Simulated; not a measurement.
# Electrostatic potential of Al(332)

A slab of Al(332) between vacuum on both sides (PBE, 20 × 6 k-points in the plane). The curve is the electrostatic potential energy of an electron, averaged over planes parallel to the surface; zero is the Fermi level.

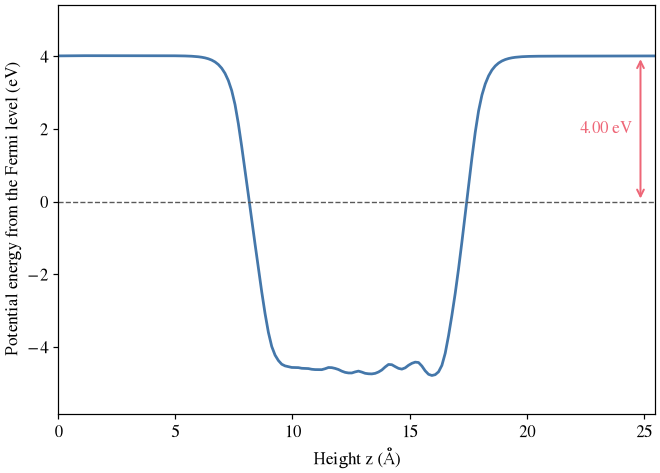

Away from the slab the potential is flat, and its height above the Fermi level is the work function: 4.00 eV on the upper face and 4.02 eV on the lower one. Near the atoms the curve depends on how their cores are smoothed; only its flat parts count here. With so few layers the work function can still change by about a tenth of an eV as the slab grows.

Values given without a source come from calculations.

Measured cost: 9.5 min on 2 threads of Arm Neoverse N1, shared host (SCF and DOS, PBE, Al, 21 atoms, k-mesh 20×6×1, cutoff 420 eV).
